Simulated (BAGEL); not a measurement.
**C3H5F (SMILES FC1CC1): HF/6-31G(d) (density fitting with qzvpp-jkfit, spherical functions)**

Aim: the vertical ionisation energy of C3H5F at HF/6-31G* (density fitting with qzvpp-jkfit, spherical functions), from 2 runs. 

The results are computed with BAGEL 1.2.2.

2 further runs of the same task are left out: 2 set aside as unsound or not needed.

### Step 1. Starting point

C3H5F has 9 atoms, charge 0, and is taken as a singlet. SMILES: `FC1CC1`. The shape is that of a PBE0-D4/def2-TZVP optimisation.

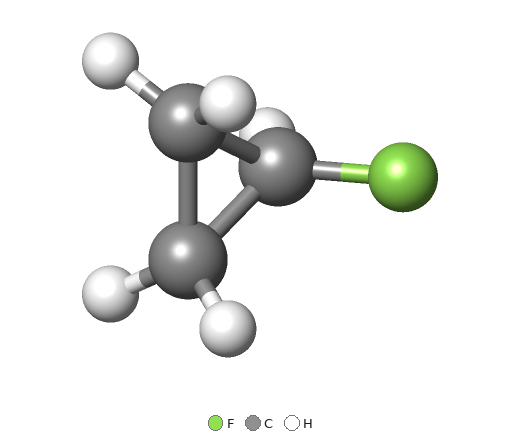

Viewed from a chosen angle; fluorine green, carbon grey, hydrogen white.

### Step 2. The energy at HF/6-31G(d) (density fitting with qzvpp-jkfit, spherical functions)

input.json reads:

```json
{ "bagel" : [

{
  "title" : "molecule",
  "basis" : "6-31gs.json",
  "df_basis" : "qzvpp-jkfit",
  "angstrom" : "true",
  "geometry" : [
    { "atom" : "F", "xyz" : [      -0.555700,      -0.460700,      -1.772400 ] },
    { "atom" : "C", "xyz" : [      -0.369400,       0.309400,      -0.660400 ] },
    { "atom" : "C", "xyz" : [       0.877200,       0.104900,       0.114500 ] },
    { "atom" : "C", "xyz" : [      -0.453900,      -0.359800,       0.659300 ] },
    { "atom" : "H", "xyz" : [      -0.773500,       1.305700,      -0.797600 ] },
    { "atom" : "H", "xyz" : [       1.548700,      -0.662700,      -0.248500 ] },
    { "atom" : "H", "xyz" : [       1.359700,       0.967300,       0.557000 ] },
    { "atom" : "H", "xyz" : [      -0.638700,      -1.426500,       0.646700 ] },
    { "atom" : "H", "xyz" : [      -0.905900,       0.176300,       1.484200 ] }
  ]
},

{
  "title" : "hf"
},

{
  "title" : "print",
  "file" : "orbitals.molden",
  "orbitals" : "true"
}

]}
```

The basis set 6-31G* is read from a file made from the Basis Set Exchange's data (not shown).

Started as:

```sh
$ BAGEL_NUM_THREADS=1 BAGEL input.json > input.out
```

Output:

```text
* using 1 threads per process

  ===============================================================
  ===============================================================

  *** Geometry ***

  { "atom" : "F", "xyz" : [     -1.050121,     -0.870597,     -3.349351 ] },
  { "atom" : "C", "xyz" : [     -0.698065,      0.584681,     -1.247975 ] },
  { "atom" : "C", "xyz" : [      1.657668,      0.198232,      0.216374 ] },
  { "atom" : "C", "xyz" : [     -0.857747,     -0.679923,      1.245896 ] },
  { "atom" : "H", "xyz" : [     -1.461703,      2.467415,     -1.507246 ] },
  { "atom" : "H", "xyz" : [      2.926619,     -1.252322,     -0.469597 ] },
  { "atom" : "H", "xyz" : [      2.569461,      1.827932,      1.052577 ] },
  { "atom" : "H", "xyz" : [     -1.206968,     -2.695694,      1.222086 ] },
  { "atom" : "H", "xyz" : [     -1.711903,      0.333159,      2.804732 ] },

  Number of auxiliary basis functions:      392

  Since a DF basis is specified, we compute 2- and 3-index integrals:
    o Being stored without compression. Storage requirement is 0.014 GB

  Number of basis functions:       66
  Number of electrons      :       32

    * METHOD: MOLECULE                             0.14

  *** RHF ***

  === Nuclear Repulsion ===
   122.6050423420

      * DIIS with orbital gradients will be used.

  === RHF iteration (6-31gs.json) ===
      0       -215.77209291          0.01958815           0.03
      1       -215.87724436          0.00923400           0.03
      2       -215.90202781          0.00213870           0.03
      3       -215.90362648          0.00056669           0.03
      4       -215.90371456          0.00009363           0.03
      5       -215.90372041          0.00002100           0.03
      6       -215.90372077          0.00000575           0.03
      7       -215.90372079          0.00000181           0.03
      8       -215.90372079          0.00000030           0.03
      9       -215.90372079          0.00000009           0.03
     10       -215.90372079          0.00000003           0.03
     11       -215.90372079          0.00000001           0.03
    * SCF iteration converged.

    * Permanent dipole moment:
           (   -0.128433,    -0.356486,    -0.617696) a.u.

    * METHOD: HF                                   0.43

    * METHOD: PRINT                                0.01

  ===============================================================
```

Run time: 0.7 s. Hardware: 1 thread of Arm Neoverse V1, shared host.

### Step 3. The doublet cation at the same level

input.json reads:

```json
{ "bagel": [

{
  "title": "molecule",
  "basis": "6-31gs.json",
  "df_basis": "qzvpp-jkfit",
  "angstrom": "true",
  "geometry": [
    { "atom": "F", "xyz": [      -0.555700,      -0.460700,      -1.772400 ] },
    { "atom": "C", "xyz": [      -0.369400,       0.309400,      -0.660400 ] },
    { "atom": "C", "xyz": [       0.877200,       0.104900,       0.114500 ] },
    { "atom": "C", "xyz": [      -0.453900,      -0.359800,       0.659300 ] },
    { "atom": "H", "xyz": [      -0.773500,       1.305700,      -0.797600 ] },
    { "atom": "H", "xyz": [       1.548700,      -0.662700,      -0.248500 ] },
    { "atom": "H", "xyz": [       1.359700,       0.967300,       0.557000 ] },
    { "atom": "H", "xyz": [      -0.638700,      -1.426500,       0.646700 ] },
    { "atom": "H", "xyz": [      -0.905900,       0.176300,       1.484200 ] }
  ]
},

{
  "title": "uhf",
  "charge": 1,
  "nopen": 1
},

{
  "title": "print",
  "file": "orbitals.molden",
  "orbitals": "true"
}

]}
```

The basis set 6-31G* is read from a file made from the Basis Set Exchange's data (not shown).

Started as:

```sh
$ BAGEL_NUM_THREADS=1 BAGEL input.json > input.out
```

Output:

```text
* using 1 threads per process

  ===============================================================
  ===============================================================

  *** Geometry ***

  { "atom" : "F", "xyz" : [     -1.050121,     -0.870597,     -3.349351 ] },
  { "atom" : "C", "xyz" : [     -0.698065,      0.584681,     -1.247975 ] },
  { "atom" : "C", "xyz" : [      1.657668,      0.198232,      0.216374 ] },
  { "atom" : "C", "xyz" : [     -0.857747,     -0.679923,      1.245896 ] },
  { "atom" : "H", "xyz" : [     -1.461703,      2.467415,     -1.507246 ] },
  { "atom" : "H", "xyz" : [      2.926619,     -1.252322,     -0.469597 ] },
  { "atom" : "H", "xyz" : [      2.569461,      1.827932,      1.052577 ] },
  { "atom" : "H", "xyz" : [     -1.206968,     -2.695694,      1.222086 ] },
  { "atom" : "H", "xyz" : [     -1.711903,      0.333159,      2.804732 ] },

  Number of auxiliary basis functions:      392

  Since a DF basis is specified, we compute 2- and 3-index integrals:
    o Being stored without compression. Storage requirement is 0.014 GB

  Number of basis functions:       66
  Number of electrons      :       32

    * METHOD: MOLECULE                             0.14

  *** Open-shell HF ***

  === Nuclear Repulsion ===
   122.6050423420

      * DIIS with orbital gradients will be used.

  === UHF iteration (6-31gs.json) ===
      0       -215.38554625          0.04087887           0.05
      1       -215.48450676          0.02671551           0.06
      2       -215.51047337          0.01810037           0.05
      3       -215.53333852          0.00137901           0.06
      4       -215.53374480          0.00046854           0.06
      5       -215.53379647          0.00020934           0.06
      6       -215.53382635          0.00008784           0.06
      7       -215.53383326          0.00004099           0.05
      8       -215.53383557          0.00001603           0.05
      9       -215.53383588          0.00000512           0.05
     10       -215.53383592          0.00000298           0.05
     11       -215.53383593          0.00000234           0.05
     12       -215.53383593          0.00000229           0.05
     13       -215.53383594          0.00000230           0.05
     14       -215.53383594          0.00000230           0.05
     15       -215.53383594          0.00000229           0.06
     16       -215.53383594          0.00000230           0.06
     17       -215.53383594          0.00000228           0.05
     18       -215.53383592          0.00000223           0.05
     19       -215.53383583          0.00000167           0.05
     20       -215.53383573          0.00000060           0.05
     21       -215.53383573          0.00000037           0.05
     22       -215.53383573          0.00000020           0.05
     23       -215.53383573          0.00000007           0.05
     24       -215.53383573          0.00000003           0.06
     25       -215.53383573          0.00000001           0.06
     26       -215.53383573          0.00000001           0.06
    * SCF iteration converged.

    * S^2 (UHF) is 0.7578

    * Permanent dipole moment:
           (   -0.291781,    -0.596064,    -1.213224) a.u.

    * METHOD: UHF                                  1.57

    * METHOD: PRINT                                0.01

  ===============================================================
```

It took 1.9 s on 1 thread of Arm Neoverse V1, shared host.

### Step 4. Results

Level: HF/6-31G* (density fitting with qzvpp-jkfit, spherical functions).

| quantity | value |
| --- | --- |
| singlet C3H5F: total energy | -215.90372 Eh |
| singlet C3H5F: dipole moment | 1.84 D |
| singlet C3H5F: HOMO energy | -11.53 eV |
| singlet C3H5F: LUMO energy | 6.50 eV |
| singlet C3H5F: HOMO–LUMO gap | 18.02 eV |
| doublet cation: total energy | -215.53384 Eh |
| doublet cation: ⟨S²⟩ | 0.758 |
| vertical ionisation energy (to the doublet cation) | 10.065 eV |

What this shows: Removing an electron at fixed nuclei costs 10.07 eV (971 kJ/mol). The negative HOMO energy of the first species, 11.53 eV, lies 1.46 eV above that difference.
